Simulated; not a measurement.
**Si_i (6-fold void) (0) in a 54-atom cell of SiC (F-43m)**

Aim: the structure, spin and electronic states of Si_i (6-fold void) in SiC (F-43m) with charge 0. The model is a cell of 54 host atoms with 1 Si put in.

Calculated with an electronic-structure code; plane-wave PAW DFT, r2SCAN; relaxation and single points of a defect supercell.

### 1. The structure

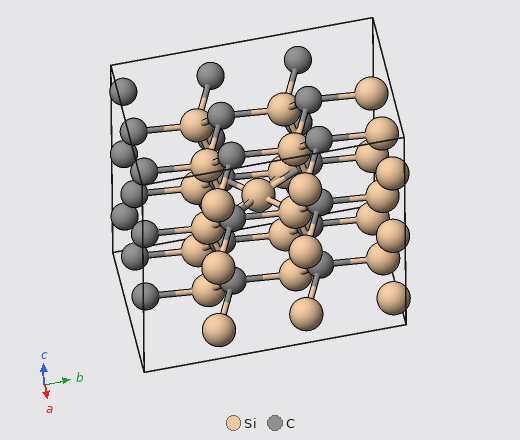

The cell as given, slightly off an axis (silicon light orange, carbon grey). Bonds to atoms that aren't drawn are left out.

The cell holds 55 atoms: 28 Si and 27 C. Cell: a = 9.242 Å, b = 9.242 Å, c = 9.242 Å, α = 60.0°, β = 60.0°, γ = 60.0°. It derives from SiC (space group F-43m). Nearest the centre at fractional (0.208, 0.208, 0.708): Si55 at 0.00 Å, C6 at 1.81 Å, Si23 at 1.81 Å, Si11 at 1.81 Å, C24 at 1.81 Å, C12 at 1.81 Å, Si29 at 1.81 Å, C10 at 2.83 Å.

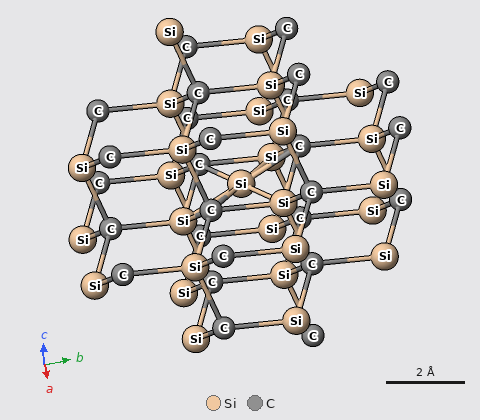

The atoms within 5 Å of the centre.

As a file:

```xyz
55
Lattice="0.0000 6.5348 6.5348 6.5348 0.0000 6.5348 6.5348 6.5348 0.0000" Properties=species:S:1:pos:R:3 pbc="T T T"
Si    0.0000    0.0000    0.0000
C     1.0891    1.0891    1.0891
Si    2.1783    2.1783    0.0000
C     3.2674    3.2674    1.0891
Si    4.3566    4.3566    0.0000
C     5.4457    5.4457    1.0891
Si    2.1783    0.0000    2.1783
C     3.2674    1.0891    3.2674
Si    4.3566    2.1783    2.1783
C     5.4457    3.2674    3.2674
Si    6.5348    4.3566    2.1783
C     7.6240    5.4457    3.2674
Si    4.3566    0.0000    4.3566
C     5.4457    1.0891    5.4457
Si    6.5348    2.1783    4.3566
C     7.6240    3.2674    5.4457
Si    8.7131    4.3566    4.3566
C     9.8023    5.4457    5.4457
Si    0.0000    2.1783    2.1783
C     1.0891    3.2674    3.2674
Si    2.1783    4.3566    2.1783
C     3.2674    5.4457    3.2674
Si    4.3566    6.5348    2.1783
C     5.4457    7.6240    3.2674
Si    2.1783    2.1783    4.3566
C     3.2674    3.2674    5.4457
Si    4.3566    4.3566    4.3566
C     5.4457    5.4457    5.4457
Si    6.5348    6.5348    4.3566
C     7.6240    7.6240    5.4457
Si    4.3566    2.1783    6.5348
C     5.4457    3.2674    7.6240
Si    6.5348    4.3566    6.5348
C     7.6240    5.4457    7.6240
Si    8.7131    6.5348    6.5348
C     9.8023    7.6240    7.6240
Si    0.0000    4.3566    4.3566
C     1.0891    5.4457    5.4457
Si    2.1783    6.5348    4.3566
C     3.2674    7.6240    5.4457
Si    4.3566    8.7131    4.3566
C     5.4457    9.8023    5.4457
Si    2.1783    4.3566    6.5348
C     3.2674    5.4457    7.6240
Si    4.3566    6.5348    6.5348
C     5.4457    7.6240    7.6240
Si    6.5348    8.7131    6.5348
C     7.6240    9.8023    7.6240
Si    4.3566    4.3566    8.7131
C     5.4457    5.4457    9.8023
Si    6.5348    6.5348    8.7131
C     7.6240    7.6240    9.8023
Si    8.7131    8.7131    8.7131
C     9.8023    9.8023    9.8023
Si    5.9903    5.9903    2.7228
```

The host's dielectric constants go in as inputs: 7.01 for the electrons alone, 10.34 with the ions, computed on the host (DFPT, PBEsol, on the LDA cell), and a cell off the functional's own equilibrium shifts the ionic part.

The cell's shortest repeat is 9.2 Å.

The run is spin-polarised, with the moment locked to 2 μB.

### 2. Relaxing the atoms, r2SCAN

Random displacements of about 0.05 Å break the site symmetry at the start, so that the relaxation can reach a distorted minimum if there is one. Forces are taken on a 2×2×2 shifted mesh. The moment is locked at 2 μB to get this spin state; other moments, where tried, are runs of their own.

Contents of q0_M2.relax/input.yaml:

```yaml
crystal:
  lattice:
    - [0.0, 2.17828075, 2.17828075]
    - [2.17828075, 0.0, 2.17828075]
    - [2.17828075, 2.17828075, 0.0]
  atoms:
    - { symbol: Si, position: [0.0, 0.0, 0.0] }
    - { symbol: C, position: [0.25, 0.25, 0.25] }
  supercell: [3, 3, 3]
  defects:
    - { interstitial: { symbol: Si, position: [0.208333, 0.208333, 0.708333] } }
basis:
  ecutwfc: 500
  xc_grid: 2
hamiltonian:
  xc: r2scan
kpoints:
  mp_grid: { grid: [2, 2, 2], shift: [0.5, 0.5, 0.5] }
magnetization:
  spin_polarized: true
  initial_magnetization: 2
  spin_locking: { lock_magnetization: hard }
scf:
  occupations: { method: fixed }
  max_iter: 80
output:
  forces: true
  charged_corrections: { epsilon: 7.01, static_epsilon: 10.34 }
relax:
  f_tol: 0.02
  max_steps: 80
  random_displacement: { amplitude: 0.05, seed: 3418 }
checkpoint:
  write: "../q0_M2.relax.run"
  compress: false
  write_wavefunctions: true
  write_every: 100000
```

The run is started by

```console
dft run input.yaml --threads 4 --pin off --max-ram 7536MiB --backend cpu --events-out ev --progress --plain --runs-dir out
```

Numbers of over 12 decimals in the logs are rounded to 6 here.

Log:

```text
[... repeated set-up lines and file paths are left out, and long positions are rounded to six places ...]
Warning: This run holds its total moment fixed (magnetization.spin_locking.lock_magnetization: hard) and mixes its density by anderson or broyden (scf.mixing.algorithm, typed or taken by auto). [...]
Engine: dft, aarch64-unknown-linux-gnu
Pseudopotentials: kind: paw
Pseudopotential: Si, paw, valence charge 4, recommended cutoff 500 eV (meta_gga), Si.paw
Pseudopotential: C, paw, valence charge 4, recommended cutoff 500 eV (meta_gga), C.paw
Functional definition: r2SCAN
  parameter k0 = 0.174
  parameter k1 = 0.065
  parameter a1 = 4.9479
  exchange = r2scan_x(k0 = k0, k1 = k1, a1 = a1)
  correlation = r2scan_c
Crystal: 55 atoms, lattice volume = 558.130 Å³
Basis set: ecut = 500 eV, 14163 PW (Γ), exchange–correlation on 144×144×144 points (8 copies of the dense FFT grid, shifted against one another)
Bands: 166, of which v1, the nominal top of the filled ones, is band 110 counted from 1 (109 counted from 0)
Symmetry: 1 space group operations
k-points: 4 of 8 (time reversal used)
Non-local potential: Si, projectors of the file, l = 0: 2, l = 1: 2, l = 2: 2
Non-local potential: C, projectors of the file, l = 0: 2, l = 1: 2, l = 2: 1
PAW form: soft (Blöchl's): semilocal exchange-correlation on the pseudo side does not see the compensation charge
PAW frozen core: Si, regenerated for the run's functional (the file was generated under x = pbe(κ = 0.804, μ = 0.219515), c = pbe(β = 0.066725))
PAW frozen core: C, regenerated for the run's functional (the file was generated under x = pbe(κ = 0.804, μ = 0.219515), c = pbe(β = 0.066725))
PAW one-centre angular grid: Si, 302 points (default); XC on 160 Gauss nodes
PAW one-centre angular grid: C, 302 points (default); XC on 239 of its mesh's 2573 points in the sphere
Initial density: superposition of atomic densities (chi_scale 0.1, normalization cell)
Starting moments: Σ|m| = 2 μB on 55 of 55 sites
Initial wavefunctions: pseudopotential atomic-orbital guess
Functional: x = r2scan, c = r2scan; τ floored in thin density (d = 2e-4 eV/Å³)
SCF iter   1: F=—  HF=-24718.281746 eV  |F-HF|=—  |Δ(HF+E_count)|=         —  Δρ=7.38e-2 (↑7.38e-2 ↓7.26e-2)  dr2=1.49e2  dr2_τ=4.04e0  dr2_m=2.73e-1  M=2.000 μB ∫|m|=2.001 μB  β_m=1.20  ethr=3.10e-3  ⟨swp⟩=5.0  Hψ=4634  notcnv=0  defer=422
preconditioner: auto → Resta (q_TF=auto, 2.336 Å⁻¹)  ε∞=3.9  [insulator: Δε(μ)=0.451 eV  Ē_g=13.660 eV  n_scr=112 (ndim 8)  ℏωp=23.3 eV  f_vac=0.000  ε∞_Penn≈3.9]
spin=Collinear: Resta preconditioning applied to the charge; magnetization (m = ρ↑ − ρ↓) channel mixes plain (no charge-response kernel on spin).
SCF iter   2: F=—  HF=-24691.547764 eV  |F-HF|=—  |Δ(HF+E_count)|=    2.67e1  Δρ=4.27e-2 (↑4.27e-2 ↓4.26e-2)  dr2=5.00e1  dr2_τ=3.19e-1  dr2_m=7.04e-3  M=2.000 μB ∫|m|=2.124 μB  β_m=1.20  ethr=3.10e-3  ⟨swp⟩=3.0  Hψ=2349  notcnv=0  defer=423  κ⁻¹=1.0e0(r=1)
SCF iter   3: F=—  HF=-24681.959575 eV  |F-HF|=—  |Δ(HF+E_count)|=    9.59e0  Δρ=1.61e-2 (↑1.57e-2 ↓1.61e-2)  dr2=4.05e0  dr2_τ=2.03e-2  dr2_m=4.84e-2  M=2.000 μB ∫|m|=2.188 μB  β_m=1.20  ethr=3.10e-3  ⟨swp⟩=3.0  Hψ=2304  notcnv=0  defer=415  κ⁻¹=7.8e-2(r=2)
SCF iter   4: F=—  HF=-24682.526764 eV  |F-HF|=—  |Δ(HF+E_count)|=   5.67e-1  Δρ=1.07e-2 (↑1.07e-2 ↓1.05e-2)  dr2=1.51e0  dr2_τ=8.04e-3  dr2_m=5.52e-3  M=2.000 μB ∫|m|=2.096 μB  β_m=1.20  ethr=1.84e-3  ⟨swp⟩=2.4  Hψ=2015  notcnv=0  defer=428  κ⁻¹=4.2e-3(r=3)
SCF iter   5: F=—  HF=-24682.710621 eV  |F-HF|=—  |Δ(HF+E_count)|=   1.84e-1  Δρ=2.66e-3 (↑2.59e-3 ↓2.66e-3)  dr2=9.56e-2  dr2_τ=1.07e-3  dr2_m=1.21e-2  M=2.000 μB ∫|m|=2.060 μB  β_m=1.20  ethr=6.86e-4  ⟨swp⟩=3.6  Hψ=1865  notcnv=0  defer=432  κ⁻¹=3.9e-4(r=4)
SCF iter   6: F=—  HF=-24682.768994 eV  |F-HF|=—  |Δ(HF+E_count)|=   5.84e-2  Δρ=1.27e-3 (↑1.27e-3 ↓1.14e-3)  dr2=3.95e-2  dr2_τ=1.73e-4  dr2_m=8.51e-4  M=2.000 μB ∫|m|=2.066 μB  β_m=1.20  ethr=4.35e-5  ⟨swp⟩=3.0  Hψ=2305  notcnv=0  defer=432  κ⁻¹=1.4e-4(r=5)
SCF iter   7: F=—  HF=-24682.770807 eV  |F-HF|=—  |Δ(HF+E_count)|=   1.81e-3  Δρ=5.19e-4 (↑4.87e-4 ↓5.19e-4)  dr2=3.50e-3  dr2_τ=5.80e-5  dr2_m=2.02e-4  M=2.000 μB ∫|m|=2.071 μB  β_m=1.20  ethr=1.79e-5  ⟨swp⟩=3.2  Hψ=1850  notcnv=0  defer=432  κ⁻¹=8.3e-5(r=6)
SCF iter   8: F=—  HF=-24682.772360 eV  |F-HF|=—  |Δ(HF+E_count)|=   1.55e-3  Δρ=3.09e-4 (↑3.09e-4 ↓3.01e-4)  dr2=1.10e-3  dr2_τ=8.90e-6  dr2_m=1.41e-5  M=2.000 μB ∫|m|=2.067 μB  β_m=1.20  ethr=1.59e-6  ⟨swp⟩=2.0  Hψ=2224  notcnv=0  defer=432  κ⁻¹=4.7e-6(r=7)
SCF iter   9: F=—  HF=-24682.772608 eV  |F-HF|=—  |Δ(HF+E_count)|=   2.49e-4  Δρ=1.40e-4 (↑1.36e-4 ↓1.40e-4)  dr2=2.23e-4  dr2_τ=1.66e-6  dr2_m=3.91e-6  M=2.000 μB ∫|m|=2.066 μB  β_m=1.20  ethr=4.99e-7  ⟨swp⟩=2.0  Hψ=1823  notcnv=0  defer=432  κ⁻¹=1.5e-6(r=8)
SCF iter  10: F=—  HF=-24682.772738 eV  |F-HF|=—  |Δ(HF+E_count)|=   1.29e-4  Δρ=4.26e-5 (↑3.64e-5 ↓4.26e-5)  dr2=2.44e-5  dr2_τ=1.63e-7  dr2_m=1.16e-6  M=2.000 μB ∫|m|=2.066 μB  β_m=1.20  ethr=1.01e-7  ⟨swp⟩=2.0  Hψ=1812  notcnv=0  defer=432  κ⁻¹=7.1e-7(r=8)
SCF iter  11: F=—  HF=-24682.772746 eV  |F-HF|=—  |Δ(HF+E_count)|=   8.58e-6  Δρ=2.11e-5 (↑2.11e-5 ↓1.77e-5)  dr2=7.12e-6  dr2_τ=4.19e-8  dr2_m=4.70e-7  M=2.000 μB ∫|m|=2.066 μB  β_m=1.20  ethr=4.55e-9  ⟨swp⟩=4.0  Hψ=4000  notcnv=0  κ⁻¹=2.4e-6(r=8)
SCF iter  12: F=—  HF=-24682.772747 eV  |F-HF|=—  |Δ(HF+E_count)|=   2.62e-7  Δρ=1.23e-5 (↑1.23e-5 ↓9.81e-6)  dr2=2.66e-6  dr2_τ=1.26e-8  dr2_m=9.45e-8  M=2.000 μB ∫|m|=2.066 μB  β_m=1.20  ethr=3.23e-9  ⟨swp⟩=4.0  Hψ=3778  notcnv=0  κ⁻¹=8.8e-7(r=8)
SCF iter  13: F=-24682.772746 eV  HF=-24682.772746 eV  |F-HF|=1.36e-7  |Δ(HF+E_count)|=   6.44e-7  Δρ=5.11e-6 (↑4.68e-6 ↓5.11e-6)  dr2=3.53e-7  dr2_τ=2.76e-9  dr2_m=1.89e-8  M=2.000 μB ∫|m|=2.066 μB  ethr=1.21e-9  ⟨swp⟩=3.8  Hψ=3445  notcnv=0
SCF 1 converged in 13 iterations: F = -24682.772746 eV  dr2 = 3.53e-7
  greatest PAW one-centre occupation: 0.793 electrons in one spin orbital (limit 2), on the Si atom at site 54 (counted from 0), in its partial waves of l = 0
relax step   1: F+E_penalty+E_count = -24682.77274578 eV  Δ(F+E_penalty+E_count) = +0.000e0 eV  max|allowed force component| = 1.822e1 eV/Å  Δτ_max = 0.0000 Å  (13 SCF iters, dr2 threshold 1.00e-5 eV, accepted)
[... the SCF cycles and remarks between the steps are left out from here to the last step ...]
relax step   2: F+E_penalty+E_count = -24691.04343483 eV  Δ(F+E_penalty+E_count) = -8.271e0 eV  max|allowed force component| = 6.738e0 eV/Å  Δτ_max = 0.1990 Å  (9 SCF iters, dr2 threshold 1.00e-4 eV, accepted)
[...]
relax step   8: F+E_penalty+E_count = -24694.57107499 eV  Δ(F+E_penalty+E_count) = -5.162e-4 eV  max|allowed force component| = 1.095e-1 eV/Å  Δτ_max = 0.0120 Å  (8 SCF iters, dr2 threshold 5.72e-7 eV, accepted)
relax step   9: F+E_penalty+E_count = -24694.57256415 eV  Δ(F+E_penalty+E_count) = -1.489e-3 eV  max|allowed force component| = 3.741e-2 eV/Å  Δτ_max = 0.0094 Å  (7 SCF iters, dr2 threshold 7.49e-7 eV, accepted)
SCF iter   1: F=—  HF=-24694.573035 eV  |F-HF|=—  |Δ(HF+E_count)|=         —  Δρ=8.96e-5 (↑8.63e-5 ↓8.96e-5)  dr2=2.00e-4  dr2_τ=2.10e-5  dr2_m=4.19e-7  M=2.000 μB ∫|m|=2.039 μB  β_m=1.20  ethr=1.29e-6  ⟨swp⟩=4.4  Hψ=2574  notcnv=0  defer=431
SCF iter   2: F=—  HF=-24694.573049 eV  |F-HF|=—  |Δ(HF+E_count)|=   1.36e-5  Δρ=6.31e-5 (↑6.24e-5 ↓6.31e-5)  dr2=9.22e-5  dr2_τ=1.53e-7  dr2_m=2.36e-8  M=2.000 μB ∫|m|=2.039 μB  β_m=1.20  ethr=9.11e-8  ⟨swp⟩=1.9  Hψ=1406  notcnv=0  defer=405  κ⁻¹=1.0e0(r=1)
SCF iter   3: F=—  HF=-24694.572778 eV  |F-HF|=—  |Δ(HF+E_count)|=   2.71e-4  Δρ=2.91e-5 (↑2.91e-5 ↓2.90e-5)  dr2=1.83e-5  dr2_τ=5.03e-8  dr2_m=8.18e-9  M=2.000 μB ∫|m|=2.039 μB  β_m=1.20  ethr=4.19e-8  ⟨swp⟩=3.0  Hψ=1803  notcnv=0  defer=405  κ⁻¹=1.7e-1(r=2)
SCF iter   4: F=—  HF=-24694.572776 eV  |F-HF|=—  |Δ(HF+E_count)|=   1.62e-6  Δρ=1.06e-5 (↑1.06e-5 ↓1.05e-5)  dr2=3.04e-6  dr2_τ=8.09e-9  dr2_m=1.55e-9  M=2.000 μB ∫|m|=2.039 μB  β_m=1.20  ethr=8.30e-9  ⟨swp⟩=2.0  Hψ=1606  notcnv=0  defer=405  κ⁻¹=7.1e-3(r=3)
SCF iter   5: F=—  HF=-24694.572776 eV  |F-HF|=—  |Δ(HF+E_count)|=   2.30e-7  Δρ=3.60e-6 (↑3.44e-6 ↓3.60e-6)  dr2=2.30e-7  dr2_τ=1.15e-9  dr2_m=2.57e-9  M=2.000 μB ∫|m|=2.039 μB  β_m=1.20  ethr=1.38e-9  ⟨swp⟩=2.0  Hψ=1716  notcnv=0  defer=405  κ⁻¹=5.7e-4(r=4)
SCF iter   6: F=—  HF=-24694.572777 eV  |F-HF|=—  |Δ(HF+E_count)|=   5.01e-8  Δρ=2.12e-6 (↑2.07e-6 ↓2.12e-6)  dr2=8.80e-8  dr2_τ=3.41e-10  dr2_m=2.72e-10  M=2.000 μB ∫|m|=2.039 μB  β_m=1.20  ethr=4.55e-11  ⟨swp⟩=3.6  Hψ=3133  notcnv=0  κ⁻¹=3.7e-4(r=5)
SCF iter   7: F=—  HF=-24694.572777 eV  |F-HF|=—  |Δ(HF+E_count)|=   1.89e-8  Δρ=6.48e-7 (↑5.96e-7 ↓6.48e-7)  dr2=6.70e-9  dr2_τ=3.60e-11  dr2_m=2.71e-10  M=2.000 μB ∫|m|=2.039 μB  β_m=1.20  ethr=4.00e-11  ⟨swp⟩=3.5  Hψ=3124  notcnv=0  κ⁻¹=4.8e-5(r=6)
SCF iter   8: F=-24694.572777 eV  HF=-24694.572777 eV  |F-HF|=4.04e-10  |Δ(HF+E_count)|=   3.55e-9  Δρ=3.41e-7 (↑3.33e-7 ↓3.41e-7)  dr2=2.25e-9  dr2_τ=1.03e-11  dr2_m=8.17e-12  M=2.000 μB ∫|m|=2.039 μB  ethr=3.04e-12  ⟨swp⟩=2.5  Hψ=2251  notcnv=0
SCF 10 converged in 8 iterations: F = -24694.572777 eV  dr2 = 2.25e-9
relax step  10: F+E_penalty+E_count = -24694.57277654 eV  Δ(F+E_penalty+E_count) = -2.124e-4 eV  max|allowed force component| = 1.381e-2 eV/Å  Δτ_max = 0.0020 Å  (8 SCF iters, accepted)
NSCF: frozen V_eff on 4 k-points
the band table was solved once a step of the walk had ended and its energy, with any forces and stress, was formed, with the checks that follow a solve (7536 applications of the Hamiltonian). They found nothing against the state; [...]
iter 1 solved again at ethr=1.03e-12 eV; its pass at ethr=3.10e-3 eV (dr2=2.27e-9 eV) is discarded
SCF iter   1: F=—  HF=-24694.572777 eV  |F-HF|=—  |Δ(HF+E_count)|=         —  Δρ=3.41e-7 (↑3.33e-7 ↓3.41e-7)  dr2=2.26e-9  dr2_τ=1.01e-11  dr2_m=7.64e-12  M=2.000 μB ∫|m|=2.039 μB  β_m=1.20  ethr=1.03e-12  ⟨swp⟩=2.0  Hψ=4567  notcnv=0
SCF iter   2: F=-24694.572777 eV  HF=-24694.572777 eV  |F-HF|=2.22e-10  |Δ(HF+E_count)|=  2.95e-10  Δρ=2.55e-7 (↑2.55e-7 ↓2.55e-7)  dr2=1.34e-9  dr2_τ=4.75e-12  dr2_m=2.18e-13  M=2.000 μB ∫|m|=2.039 μB  ethr=1.03e-12  ⟨swp⟩=1.1  Hψ=1361  notcnv=0
SCF 11 converged in 2 iterations: F = -24694.572777 eV  dr2 = 1.34e-9
NSCF: frozen V_eff on 4 k-points
the band table was solved once a step of the walk had ended and its energy, with any forces and stress, was formed, with the checks that follow a solve (4781 applications of the Hamiltonian). They found nothing against the state; [...]
SCF converged after 2 iterations
Stability not checked: this state was not tested for a lower state beside it, because the mixer in use, unlike msr1, does not test its closes by its own steps (another_mixer; see scf.mixing.algorithm and scf.lower_state_search)
Magnetization: 2.0000 μB (111.0000 up, 109.0000 down)
Absolute magnetization: 2.0402 μB (∫|ρ↑−ρ↓|, with the PAW one-centre terms)
Spin contamination: 0.0119 ħ² per cell (⟨S²⟩ above its minimum at these occupations)
Per-site moments (μB) at R_I (Å): [(0.013223, 0.752005), (0.013311, 0.764443), (0.00931166, 0.774459), [... 52 left out ...]
Free energy (F): -24694.572777 eV
Harris-Foulkes:  -24694.572777 eV  (|F-HF|=2.22e-10)
Internal energy: -24694.572777 eV  (E = F + TS)
E sigma→0 (E₀):  -24694.572777 eV
Fermi energy:    12.376549 (↑ 12.510401, ↓ 12.117636) eV
--- Per-component energies (eV) ---
  E_band       = 751.694779
  E_kinetic    = 3742.962635
  E_local      = -2773.578344  (includes V_loc(G=0)·N_el)
  E_nonlocal   = 1383.872755
  E_hartree    = 880.550831
  E_xc         = -2796.809060
  E_vxc        = -3268.241839  (∫ρ·V_xc dr)
  E_paw        = -17267.076835  (= ΣΔE_a)
  E_vpaw       = -248.971597  (= ΣTr[D̂ρ^β])
  E_aug_tail   = 0.000229  (compensation charges beyond the density's cutoff)
  E_vtau       = 154.549277  (kinetic-family band-sum trace: ∫τ·v_τ [+ j·A + Jᵃ·Aᵃ] dr)
  E_ewald      = -7861.685973
  E_core_change = -2.809014  (= ΣΔE_core)
  E_smearing   = -0.000000  (= −TS)
  E_closure    = 0.000000  (closes the sum)
  Σ components = -24694.572777   (vs F -24694.572777, Δ=0.00e0)
--- Forces (eV/Å), atoms counted from 1 ---
  atom   1  Si    -0.00361397     0.00649216     0.00572294
  atom   2  C      0.00972774     0.01294747    -0.01184154
  [... 3 atoms left out ...]
  atom   6  C     -0.01109143    -0.00757780    -0.00866345
  [... 3 atoms left out ...]
  atom  10  C     -0.00079020     0.00314846     0.00420465
  atom  11  Si    -0.00497759     0.00347506     0.00399024
  atom  12  C      0.00891720    -0.00975834     0.00471283
  [... 9 atoms left out ...]
  atom  22  C     -0.00093614     0.00037016     0.00308542
  atom  23  Si     0.00950158     0.00114686    -0.00049552
  atom  24  C     -0.01044483     0.00896010     0.00171532
  [... 2 atoms left out ...]
  atom  27  Si     0.01388471     0.00077924     0.00496788
  [... 1 atom left out ...]
  atom  29  Si    -0.01199677    -0.01067824    -0.00422494
  [... 25 atoms left out ...]
  atom  55  Si    -0.00679679    -0.00033506     0.00518219
  max |Σ_I F_I| component: 1.08e-2 eV/Å
--- Band table (eV; the first three rows and the last of 8) ---
  k-point 0 ↑: bands = ["-7.4329", "-5.9831", "-5.2248", "-4.9701", [... 158 left out ...] "18.5112", "18.5388", "18.6628", "18.6634"]
  k-point 1 ↑: bands = ["-7.3623", "-5.9738", "-5.6072", "-5.2181", [... 158 left out ...] "18.2310", "18.3088", "18.4654", "18.4953"]
  [... further k-points left out ...]
--- Relaxed structure (10 steps of the walk, 10 accepted, 0 SCFs on fresh bases) ---
  F+E_penalty+E_count = -24694.57277654 eV   max|allowed force component| = 1.381e-2 eV/Å
  atoms:
    - { symbol: Si, position: [-0.012572, -0.013022, 0.010890] }
    - { symbol: C, position: [0.085946, 0.085493, 0.076220] }
    [... 3 atoms left out ...]
    - { symbol: C, position: [0.085295, 0.084845, 0.748694] }
    [... 3 atoms left out ...]
    - { symbol: C, position: [0.085316, 0.418708, 0.409935] }
    - { symbol: Si, position: [-0.012551, 0.347048, 0.650860] }
    - { symbol: C, position: [0.085990, 0.412359, 0.749333] }
    [... 9 atoms left out ...]
    - { symbol: C, position: [0.419207, 0.084827, 0.409928] }
    - { symbol: Si, position: [0.347530, -0.013026, 0.650831] }
    - { symbol: C, position: [0.412833, 0.085531, 0.749328] }
    [... 2 atoms left out ...]
    - { symbol: Si, position: [0.334426, 0.333874, 0.330074] }
    [... 1 atom left out ...]
    - { symbol: Si, position: [0.347267, 0.346795, 0.651863] }
    [... 25 atoms left out ...]
    - { symbol: Si, position: [0.167152, 0.166700, 0.830631] }
```

Elapsed: 8.1 min, on 4 threads of Arm Neoverse V2, shared host; peak memory 3.3 GiB; 32 min of CPU time.

[end of part 1 of 2]

[Logs are printed without paths, hosts, clocks, repeated set-up lines and the standing remarks that a program may print on its own settings, such as how far it seeks lower states.]

[Hosts, paths, dates, database ids (printed as entryN), source tags and the programs' standing remarks are cut or masked in the printed files.]

[A defect's name tells the site on which it was built; relaxed atoms can leave that site.]

[For some hosts the program warned that the k-mesh of the response run may be too coarse for force constants and the static dielectric constant; such warnings are not shown here.]
